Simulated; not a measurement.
# Os(0001) / 4.5 Å / 2 layers Ru(0001) / 4.5 Å / Os(0001) under bias, part 2 of 2

Does scattering inside the middle film matter for Os(0001) / 4.5 Å / 2 layers Ru(0001) / 4.5 Å / Os(0001)?

unnamed code; plane-wave DFT, PBE, PAW files; density and current solved under bias between two reservoirs (Landauer), atoms on ideal sites; PAW set soft_1.

So far. Step 2 (With a voltage probe of 50 meV): The biased cycles converged, and the potential of a lead differs from one period to the next by at most 78 meV, more than the few hundredths of an eV wanted.

### 3. Coherent transport alone

The probe is taken away, which leaves coherent transport: elastic scattering and the film's resonances stay, the loss of phase and energy in the film goes, and states bound in the film are filled by rule, by the side they lie on.

The input, input.yaml:

```yaml
crystal:
  lattice:
    - [2.7341, 0.0, 0.0]
    - [-1.36705, 2.3678000565, 0.0]
    - [0.0, 0.0, 72.6135584784]
  atoms:
    - { symbol: Os, position: [0.3333333333, 0.6666666667, 0.0964007294] }
    - { symbol: Os, position: [0.6666666667, 0.3333333333, 0.1261451744] }
    - { symbol: Os, position: [0.3333333333, 0.6666666667, 0.1558896195] }
    - { symbol: Os, position: [0.6666666667, 0.3333333333, 0.1856340645] }
    - { symbol: Os, position: [0.3333333333, 0.6666666667, 0.2153785096] }
    - { symbol: Os, position: [0.6666666667, 0.3333333333, 0.2451229546] }
    - { symbol: Os, position: [0.3333333333, 0.6666666667, 0.2748673997] }
    - { symbol: Os, position: [0.6666666667, 0.3333333333, 0.3046118447] }
    - { symbol: Os, position: [0.3333333333, 0.6666666667, 0.3343562898] }
    - { symbol: Os, position: [0.6666666667, 0.3333333333, 0.3641007348] }
    - { symbol: Os, position: [0.3333333333, 0.6666666667, 0.3938451799] }
    - { symbol: Os, position: [0.6666666667, 0.3333333333, 0.4235896249] }
    - { symbol: Ru, position: [0.3333333333, 0.6666666667, 0.4855615224] }
    - { symbol: Ru, position: [0.6666666667, 0.3333333333, 0.5144384776] }
    - { symbol: Os, position: [0.6666666667, 0.3333333333, 0.5764103751] }
    - { symbol: Os, position: [0.3333333333, 0.6666666667, 0.6061548201] }
    - { symbol: Os, position: [0.6666666667, 0.3333333333, 0.6358992652] }
    - { symbol: Os, position: [0.3333333333, 0.6666666667, 0.6656437102] }
    - { symbol: Os, position: [0.6666666667, 0.3333333333, 0.6953881553] }
    - { symbol: Os, position: [0.3333333333, 0.6666666667, 0.7251326003] }
    - { symbol: Os, position: [0.6666666667, 0.3333333333, 0.7548770454] }
    - { symbol: Os, position: [0.3333333333, 0.6666666667, 0.7846214904] }
    - { symbol: Os, position: [0.6666666667, 0.3333333333, 0.8143659355] }
    - { symbol: Os, position: [0.3333333333, 0.6666666667, 0.8441103805] }
    - { symbol: Os, position: [0.6666666667, 0.3333333333, 0.8738548256] }
    - { symbol: Os, position: [0.3333333333, 0.6666666667, 0.9035992706] }
kpoints:
  mp_grid: { grid: [8, 8, 1] }
hamiltonian:
  xc: pbe
  pseudopotentials: { kind: paw, paw: { folder: soft_1 } }
scf:
  occupations: { method: fermi_dirac, width: 0.1 }
  max_iter: 80
output:
  current_voltage:
    leads: [[5, 7], [19, 21]]
    bias: [0.5]
    kmesh: [16, 16]
    de: 0.036
    electrode_ends: [11, 14]
  write_potential: true
  write_density: true
  volumetric_format: npy
```

Started as:

```sh
$ dft run input.yaml --threads 4 --pin off --max-ram 15360MiB --backend cpu --events-out ev --progress --plain --runs-dir out
```

Numbers of over 12 decimals in the logs are rounded to 6 here.

Log:

```text
[...]
Crystal: 26 atoms, lattice volume = 470.086 Å³
Basis set: ecut = 420 eV, 9237 PW (Γ)
Bands: 250, of which v1, the nominal top of the filled ones, is band 208 counted from 1 (207 counted from 0)
Symmetry: 6 space group operations
[...]
k-points: 10 of 64 (time reversal used)
[...]
SCF iter   1: F=—  HF=-285020.684045 eV  |F-HF|=—  |Δ(HF+E_count)|=         —  Δρ=7.04e-2  dr2=6.11e2  ethr=3.10e-3  ⟨swp⟩=7.0  Hψ=9687  notcnv=0  defer=14
[...]
SCF iter  12: F=-285013.237561 eV  HF=-285013.237561 eV  |F-HF|=7.21e-8  |Δ(HF+E_count)|=   3.52e-8  Δρ=1.45e-6  dr2=8.34e-8  ethr=2.40e-11  ⟨swp⟩=8.6  Hψ=7063  notcnv=0
SCF 1 converged in 12 iterations: F = -285013.237561 eV  dr2 = 8.34e-8
[...]
bias +0 V, iteration  1: dr2 2.29e-1 eV, mean Fermi level 18.7222 eV
bias +0 V, iteration  2: dr2 9.61e-3 eV, mean Fermi level 18.7240 eV
bias +0 V, iteration  3: dr2 1.02e-3 eV, mean Fermi level 18.7248 eV
bias +0 V, iteration  4: dr2 8.01e-5 eV, mean Fermi level 18.7251 eV
bias +0 V, iteration  5: dr2 5.37e-6 eV, mean Fermi level 18.7252 eV
bias +0 V, iteration  6: dr2 8.15e-7 eV, mean Fermi level 18.7253 eV
bias +0 V, iteration  7: dr2 1.25e-7 eV, mean Fermi level 18.7253 eV
bias +0 V, iteration  8: dr2 1.11e-8 eV, mean Fermi level 18.7253 eV
bias +0.5 V, iteration  1: dr2 3.33e2 eV, mean Fermi level 18.7386 eV
bias +0.5 V, iteration  2: dr2 6.93e1 eV, mean Fermi level 18.7290 eV
bias +0.5 V, iteration  3: dr2 1.87e-1 eV, mean Fermi level 18.7260 eV
bias +0.5 V, iteration  4: dr2 1.24e-2 eV, mean Fermi level 18.7251 eV
bias +0.5 V, iteration  5: dr2 1.67e-3 eV, mean Fermi level 18.7253 eV
bias +0.5 V, iteration  6: dr2 4.75e-4 eV, mean Fermi level 18.7249 eV
bias +0.5 V, iteration  7: dr2 8.26e-5 eV, mean Fermi level 18.7249 eV
bias +0.5 V, iteration  8: dr2 3.37e-6 eV, mean Fermi level 18.7249 eV
bias +0.5 V, iteration  9: dr2 4.31e-7 eV, mean Fermi level 18.7249 eV
bias +0.5 V, iteration 10: dr2 5.30e-8 eV, mean Fermi level 18.7249 eV
transmission: 165 of 1650 steps passed
transmission: 330 of 1650 steps passed
[...]
transmission: 1650 of 1650 steps passed
[...]
SCF converged after 12 iterations
Free energy (F): -285013.237561 eV
[...]
Internal energy: -285012.608271 eV  (E = F + TS)
E sigma→0 (E₀):  -285012.922916 eV
Entropy (-TS):   -0.629290 eV (-24.203 meV/atom)
Fermi energy:    18.716001 eV
[...]
--- Band table (eV; the first three rows and the last of 10) ---
  k-point 0: bands = [... 204 lower, 17.3357, 17.3359, 17.3359, 17.6296, 17.6533, 17.6533, 17.6536, 17.6536, ... 38 higher]
  k-point 1: bands = [... 204 lower, 17.0569, 17.0835, 17.1987, 17.1993, 17.2591, 17.3532, 17.3549, 17.5038, ... 38 higher]
  k-point 2: bands = [... 204 lower, 17.9266, 17.9268, 17.9913, 17.9973, 18.0260, 18.0617, 18.1826, 18.2776, ... 38 higher]
  k-point 9: bands = [... 204 lower, 19.4611, 19.5141, 19.6745, 19.6907, 19.7015, 19.7117, 20.0773, 20.0774, ... 38 higher]
--- Current–voltage curve ---
[...]
electrodes : end at 30.76 and 41.86 Å
  density    : 276 bands, filled at a thermal energy of 1.000e-1 eV; current at 300 K
[...]
+0.5     2.5614e-6           3.6932e-6            2.5601e-6      4.7806e-10     +0.432           3.02e-3           69.0   10
  At 0 V the conductance is 7.4050e-6 S, 1.1438e14 S/m².
  At 0.5 V, more electrons lie in bound states, which couple to no lead and are filled by their side, than have moved since 0 V: before a thin film that holds them the field can be low. See output.current_voltage.electrode_ends.
```

The job ended after 4 min (4 threads of Intel Xeon Platinum 8488C (Sapphire Rapids), shared host; peak memory 3.3 GiB; 13 min of CPU time).

Numbers from this step:

| Item | Value |
| --- | --- |
| conductance at 0 V | 1.14e14 S/m² |
| conductance at 0 V per cell | 0.09557 G₀ |
| current at 0.5 V | 2.56e-6 A |
| voltage drop at 0.5 V | 0.4324 V |
| I/V at the lowest positive bias, per cell | 0.06612 G₀ |

Cell area 6.474 Å². The current through one cell, I by bias:

| bias (V) | current through one cell, I (μA) |
| --- | --- |
| 0.000 | 0 |
| 0.500 | 2.56 |

Curves for up to five of the biases; the window between the two Fermi levels is ±V/2. Table of transmission per spin, zone mean by energy, zero at the mean Fermi level; read off at these points:

| energy (eV) | 0 V | 0.5 V |
| --- | --- | --- |
| -0.540 | - | 0.141 |
| -0.432 | - | 0.164 |
| -0.288 | 0.0606 | 0.0610 |
| -0.252 | 0.0959 | 0.0376 |
| -0.180 | 0.0928 | 0.0405 |
| -0.144 | 0.159 | 0.0668 |
| -0.072 | 0.108 | 0.0756 |
| 0.000 | 0.0858 | 0.0771 |
| 0.072 | 0.0689 | 0.0672 |
| 0.180 | 0.0596 | 0.0609 |
| 0.288 | 0.0999 | 0.0609 |
| 0.432 | - | 0.0692 |
| 0.540 | - | 0.0938 |

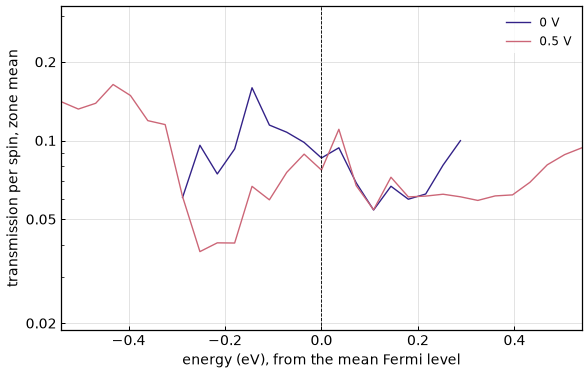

Transmission per spin, zone mean, plotted against energy.

Open channels of the leads at 0 V, zone mean against energy, zero at the Fermi level:

| energy (eV) | channels left | channels right |
| --- | --- | --- |
| -0.288 | 1.31 | 1.31 |
| -0.252 | 1.34 | 1.34 |
| -0.216 | 1.34 | 1.34 |
| -0.180 | 1.24 | 1.24 |
| -0.144 | 1.24 | 1.24 |
| -0.108 | 1.24 | 1.24 |
| -0.072 | 1.20 | 1.20 |
| -0.036 | 1.20 | 1.20 |
| 0.000 | 1.20 | 1.20 |
| 0.036 | 1.19 | 1.19 |
| 0.072 | 1.21 | 1.21 |
| 0.108 | 1.21 | 1.21 |
| 0.144 | 1.17 | 1.17 |
| 0.180 | 1.17 | 1.17 |
| 0.216 | 1.12 | 1.12 |
| 0.252 | 1.12 | 1.12 |
| 0.288 | 1.14 | 1.14 |

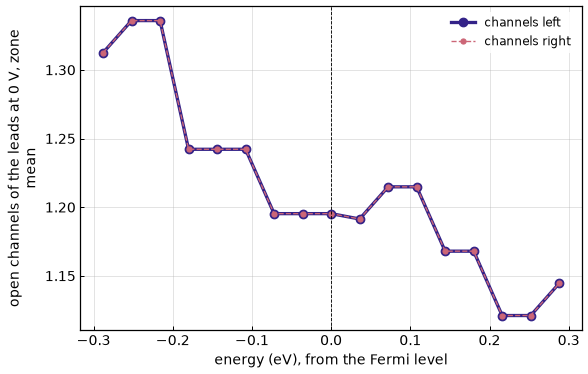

Open channels of the leads at 0 V, zone mean, plotted against energy.

The Hartree potential energy less that at 0 V, planar mean, 0.5 V oscillates, so the rows of the table below give means over windows of 5 Å about each position, cut where the curve ends. Its maxima inside the range that stand out by 2 % of the span (Å: eV): 6.0: 0.252, 30.8: 0.223, 35.2: 0.0237, 37.6: 0.0221, 43.1: -0.182. Its minima: 28.6: 0.188, 34.1: -0.00774, 36.5: 0.00672, 41.9: -0.216, 66.5: -0.253.

Table of Hartree potential energy less that at 0 V, planar mean, 0.5 V by z; means over each step:

| z (Å) | Hartree potential energy less that at 0 V, planar mean, 0.5 V (eV) |
| --- | --- |
| 0 | 0.0594 |
| 5 | 0.213 |
| 10 | 0.249 |
| 15 | 0.241 |
| 20 | 0.222 |
| 25 | 0.198 |
| 30 | 0.199 |
| 35 | 0.0241 |
| 40 | -0.0969 |
| 45 | -0.196 |
| 50 | -0.224 |
| 55 | -0.237 |
| 60 | -0.247 |
| 65 | -0.251 |
| 70 | -0.126 |

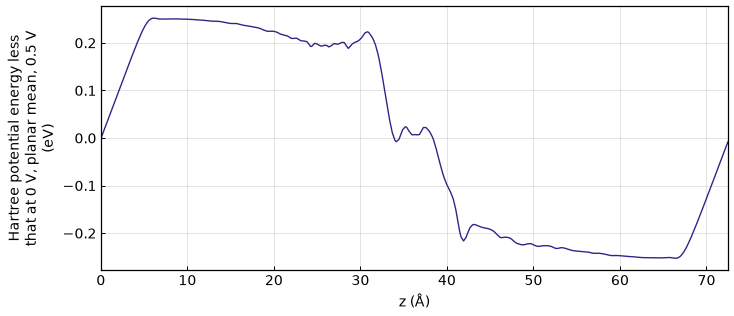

Hartree potential energy less that at 0 V, planar mean, 0.5 V against z.

The conductance at 0 V is 1.1e14 S/m², 11 % over the 1.0e14 S/m² of the last finished run.

### 4. What came out

| Quantity | Value |
| --- | --- |
| conductance at 0 V, with the probe | 1.0e14 S/m² |
| current density at 0.5 V, with the probe | 4.29e13 A/m² |
| voltage drop at 0.5 V, with the probe | 0.427 V |

What this shows: With the voltage probe the junction passes 4.3e13 A/m² at 0.5 V and has a conductance of 1.0e14 S/m² at 0 V. With 0.086 G0 per surface cell the junction lies between tunnelling and contact. 85.5 % of the bias falls between the cuts in the two leads at 0.5 V, the rest at the reservoirs. The leads' potential fails to repeat by up to 78 meV, more than the few hundredths of an eV wanted. On every other k-point the current with the probe differs by up to 26 % (at 0.5 V), so the mesh isn't converged. On every other k-point the current without the probe differs by up to 44 % (at 0.5 V), so the mesh isn't converged. With the voltage probe the current at 0.5 V is 1.08 times that of coherent transport alone, a difference no larger than the currents' own change on the half mesh. Spin-orbit coupling is left out, which matters for Os. Ru(0001) is stretched by 1.0 % in plane to fit Os(0001), at its own atomic volume.

[Logs are printed without paths, hosts, clocks, repeated set-up lines and the standing remarks that a program may print on its own settings, such as how far it seeks lower states.]

[Hosts, paths, dates, database ids (printed as entryN), source tags and the programs' standing remarks are cut or masked in the printed files.]
